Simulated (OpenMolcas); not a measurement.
**NS: molecular dynamics (part 1 of 4)**

The run: molecular dynamics of NS (Mononitrogen monosulfide), multiplicity 2. Method and program: CASSCF/ANO-RCC-VDZP, DKH2 (OpenMolcas 26.06).

The geometry comes from this level: PBE0-D4/def2-TZVP.

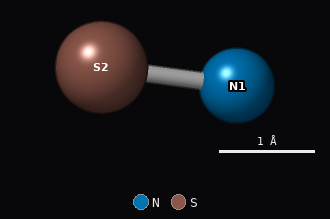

The structure as given in the input (ball-and-stick view, seen at a tilt; atoms are numbered from 1 in the order of the input). Bond lengths as drawn: N–S 1.49 Å.

**Input file**
```
&GATEWAY
 Coord
 2
 angstrom
 N        0.000000       0.000000      -0.011220
 S        0.000000       0.000000       1.474400
 Basis=ANO-RCC-VDZP
 Group=NoSym
>>> COPY $CurrDir/step2.RasOrb $Project.RasOrb
>>> EXPORT MOLCAS_MAXITER=10
>>> Do While

&SEWARD

&RASSCF
 FileOrb=$Project.RasOrb
 Spin=2
 Nactel=3 0 0
 Inactive=10
 Ras2=3
 OrbListing=Nothing
 OrbAppear=Compact

&ALASKA

&DYNAMIX
 VelVer
 DT=10
 Velo=3
 Ther=0
 Temp=300
>>> EndDo
```

Machine: 1 thread of Arm Neoverse V1, 24 GiB of memory available, shared host.

Launched with:
```bash
export MOLCAS_MEM=1860
pymolcas step8.input > step8.log
```

**Output**
```
--- Start Module: gateway ---

                                              &GATEWAY

                       available to each process: 1.9 GB of memory, 1 thread

++    Symmetry information:
      ---------------------

                    Character Table for C1

                             E
                    a        1  x, y, xy, Rz, z, xz, Ry, yz, Rx, I
--

++    Basis set information:
      ----------------------

      Basis set label: N.ANO-RCC...3S2P1D.

      Electronic valence basis set:
      ------------------
      Associated Effective Charge   7.000000 au
      Associated Actual Charge      7.000000 au
      Nuclear Model: Point charge

      Shell  nPrim  nBasis  Cartesian Spherical Contaminant
         s      14       3        X
         p       9       2        X
         d       4       1                 X

      Basis set label: S.ANO-RCC...4S3P1D.

      Electronic valence basis set:
      ------------------
      Associated Effective Charge  16.000000 au
      Associated Actual Charge     16.000000 au
      Nuclear Model: Point charge

      Shell  nPrim  nBasis  Cartesian Spherical Contaminant
         s      17       4        X
         p      12       3        X
         d       5       1                 X
--

++    Molecular structure info:
      -------------------------

                    ************************************************
                    **** Cartesian Coordinates / bohr, angstrom ****
                    ************************************************

     Center  Label                x              y              z                     x              y              z
        1      N1               0.000000       0.000000      -0.021203              0.000000       0.000000      -0.011220
        2      S2               0.000000       0.000000       2.786212              0.000000       0.000000       1.474400
--

            Nuclear Potential Energy             39.89435224 au

--- Stop Module: gateway /rc=_RC_ALL_IS_WELL_ ---

>>> COPY step2.RasOrb step8.RasOrb

>>> EXPORT MOLCAS_MAXITER = 10

--- Start Module: seward ---

                                              &SEWARD

                       available to each process: 1.9 GB of memory, 1 thread

               SEWARD will generate:
                  Multipole Moment integrals up to order  2
                  Kinetic Energy integrals
                  Nuclear Attraction integrals (point charge)
                  One-Electron Hamiltonian integrals
                  Velocity integrals
                  Relativistic Douglas-Kroll-Hess integrals:
                    - Parametrization         : EXP
                    - DKH order of Hamiltonian: 2
                    - DKH order of Properties : 0
                         - multipole moment operators
                         - electric potential operators
                         - contact operators
                  Orbital angular momentum around (  0.0000   0.0000   1.9311 )
                  Velocity quadrupole around (  0.0000   0.0000   1.9311 )
                  Atomic mean-field integrals
                  Two-Electron Repulsion integrals

                   Integrals are discarded if absolute value <: 1.00E-14
                   Integral cutoff threshold is set to       <: 1.00E-16

            Nuclear Potential Energy             39.89435224 au

      Basis set specifications :
      Symmetry species         a
      Basis functions           32

--- Stop Module: seward /rc=_RC_ALL_IS_WELL_ ---
--- Module seward spent 1 second ---

--- Start Module: rasscf ---

                                              &RASSCF

                       available to each process: 1.9 GB of memory, 1 thread

      Header of the ONEINT file:
      --------------------------

      OrdInt status: non-squared

      Cartesian coordinates in angstrom:
      -----------------------------------------------------
      No.  Label        X            Y            Z
      -----------------------------------------------------
       1   N1         0.00000000   0.00000000  -0.01122000
       2   S2         0.00000000   0.00000000   1.47440000
      -----------------------------------------------------
      Nuclear repulsion energy =   39.89435224

++    Wave function specifications:
      -----------------------------

      Number of closed shell electrons          20
      Number of electrons in active shells       3
      Max number of holes in RAS1 space          0
      Max nr of electrons in RAS3 space          0
      Number of inactive orbitals               10
      Number of active orbitals                  3
      Number of secondary orbitals              19
      Spin quantum number                      0.5
      State symmetry                             1
--

++    Orbital specifications:
      -----------------------

      Symmetry species                           1
                                                 a
      Frozen orbitals                            0
      Inactive orbitals                         10
      Active orbitals                            3
      RAS1 orbitals                              0
      RAS2 orbitals                              3
      RAS3 orbitals                              0
      Secondary orbitals                        19
      Deleted orbitals                           0
      Number of basis functions                 32
--

++    CI expansion specifications:
      ----------------------------

      Number of CSFs                             8
      Number of determinants                     9
      Number of root(s) required                 1
      Root chosen for geometry opt.              1
      CI root used                               1

      highest root included in the CI            1
      max. size of the explicit Hamiltonian      8
--

++    Optimization specifications:
      ----------------------------

      RASSCF algorithm: Conventional
      Maximum number of macro iterations       200
      Maximum number of SX iterations          100
      Threshold for RASSCF energy            1.000E-08
      Threshold for max MO rotation          1.000E-01
      Threshold for max BLB element          1.000E-04
      Level shift parameter                  5.000E-01
      Make Quasi-Newton update
--

      The MO-coefficients are taken from the file:
      step8.RasOrb
      Title: RASSCF average (pseudo-natural) orbitals

      Total molecular charge    0.00

      ************************************************************************************************************************
      *                                            Wave function control section                                             *
      ************************************************************************************************************************

                                         RASSCF iterations: Energy and convergence statistics
                                         ----------------------------------------------------

          iter iter root      energy       change     param      element    value   shift minimum  type update hh:mm:ss
 Nr of preliminary CI iterations:   1
        1   1    3    1  -453.07922798    0.00E+00   5.52E-06    9  14 1 -4.63E-06   0.19   0.00    SX    NO    0:00:00
        2   1    2    1  -453.07922798   -5.44E-11   3.13E-06    9  14 1 -2.15E-06   0.19   0.00    SX    NO    0:00:00
        3   1    2    1  -453.07922798   -1.26E-11  -1.57E-06    9  14 1 -1.54E-06   0.19   0.00    SX    NO    0:00:00
        4   1    2    1  -453.07922798   -6.71E-12  -9.06E-07    9  14 1 -7.46E-07   0.19   0.00    SX    NO    0:00:00
      Convergence after  4 iterations
        5   1    2    1  -453.07922798   -1.48E-12  -9.06E-07    9  14 1 -5.33E-07   0.19   0.00    SX    NO    0:00:00

      ************************************************************************************************************************
                                                      Wave function printout:
                       occupation of active orbitals, and spin coupling of open shells (u,d: Spin up or down)
      ************************************************************************************************************************

      Note: transformation to natural orbitals
      has been made, which may change the order of the CSFs.

      printout of CI-coefficients larger than  0.05 for root  1
      energy=    -453.079228
      conf/sym  111     Coeff  Weight
             1  2u0  -0.96831 0.93762
             4  udu  -0.06273 0.00394
             8  0u2  -0.23902 0.05713

      Natural orbitals and occupation numbers for root  1
      sym 1:   1.880488   1.000000   0.119512

      ************************************************************************************************************************
      *                                                    Final results                                                     *
      ************************************************************************************************************************

++    Final optimization conditions:
      ------------------------------

      Average CI energy                            -453.07922798
      RASSCF energy for state  1                   -453.07922798
      Super-CI energy                                -0.00000000
      RASSCF energy change                           -0.00000000
      Max change in MO coefficients               7.783E-07
      Max non-diagonal density matrix element    -9.061E-07
      Maximum BLB matrix element                 -5.328E-07
      (orbital pair   9,  14 in symmetry   1)
      Norm of electronic gradient            1.078E-06
--

      Final state energy(ies):
      ------------------------

::    RASSCF root number  1 Total energy:   -453.07922798
      Von Neumann Entropy (Root   1) =  0.82648

      Mulliken population analysis for root number:  1
      -----------------------------------------------

++    Molecular charges:
      ------------------

      Mulliken charges per centre
      ---------------------------

                N1      S2
      Total    7.1012 15.8988

      N-E     -0.1012  0.1012

      Total electronic charge=   23.000000

      Total            charge=   -0.000000
--

      Expectation values of various properties for root number:  1
      -----------------------------------------------------------

++    Molecular properties:
      ---------------------

      Charge (e):
                      =   -0.0000
      Dipole Moment (debye):
      Origin of the operator (angstrom)=    0.0000    0.0000    1.0219
                   X=  7.5275E-07               Y= -2.4090E-08               Z=  1.7069E+00           Total=  1.7069E+00
      Quadrupole Moment (debye*angstrom):
      Origin of the operator (angstrom)=    0.0000    0.0000    1.0219
                  XX= -1.6888E+01              XY= -1.0117E-01              XZ= -3.2578E-06              YY= -1.9377E+01
                  YZ=  1.0868E-07              ZZ= -1.9023E+01
      In traceless form (debye*angstrom)
                  XX=  2.3115E+00              XY= -1.5176E-01              XZ= -4.8867E-06              YY= -1.4216E+00
                  YZ=  1.6301E-07              ZZ= -8.8990E-01
--

      Mulliken spin population analysis for root number:  1
      ---------------------------------------------------

++    Molecular charges:
      ------------------

      Mulliken spin population per centre
      ---------------------------

                N1      S2
      Total    0.7830  0.2170

      Total electronic spin=    1.000000
--

      LoProp population analysis for root number:  1
      -----------------------------------------------

++    LoProp analysis:
      ----------------

++    Static properties:
      ------------------

      LoProp Charges per center

                   N1       S2
      Nuclear      7.0000  16.0000
      Electronic  -7.3333 -15.6667

      Total       -0.3333   0.3333
--

      Natural Bond Order analysis for root number:  1

++    Natural Bond Order analysis
      ---------------------------
      Based on LoProp computed density
      -------------------------------------------------------------------------------------
      Atom A       Atom B       Bond Order
        N1           S2             0.769
      -------------------------------------------------------------------------------------
      NBO located      1.539 electrons involved in    1 bonds.
      NBO located      1.001 non-bonded electrons on atom N1
      NBO located      1.005 non-bonded electrons on atom S2
      NBO located      0.998 non-bonded electrons on atom S2
      NBO located      1.000 non-bonded electrons on atom S2
      NBO located      1.000 non-bonded electrons on atom S2
      NBO located      1.000 non-bonded electrons on atom S2
      The remaining    4.397 electrons are to be considered as diffuse
--

--

      Average orbitals are written to the RASORB file
      Natural orbitals for root   1 are written to the RASORB.1 file
      Spin density orbitals for root   1 are written to the SPDORB.1 file

--- Stop Module: rasscf /rc=_RC_ALL_IS_WELL_ ---

--- Start Module: alaska ---

                                              &ALASKA

                       available to each process: 1.9 GB of memory, 1 thread

                     Threshold for contributions to the gradient: 1.000E-07

                    ********************************************
                    * Symmetry Adapted Cartesian Displacements *
                    ********************************************

           Irreducible representation : a
           Basis function(s) of irrep: x, y, xy, Rz, z, xz, Ry, yz, Rx, I

 Basis Label        Type   Center Phase
   1   N1           x         1     1
   2   N1           y         1     1
   3   N1           z         1     1
   4   S2           x         2     1
   5   S2           y         2     1
   6   S2           z         2     1

                     No automatic utilization of translational and rotational invariance of the energy is employed.

 Conventional ERI gradients!

 **************************************************
 *              Molecular gradients               *
 **************************************************

  Irreducible representation: a
 ------------------------------------------------------------------------------------------
                              X                       Y                       Z
```

Time and hardware: the OpenMolcas run behind this (2 atoms in its input) took 38 s (wall time) on one thread of Arm Neoverse V1. The machine was shared, so the time is rough.
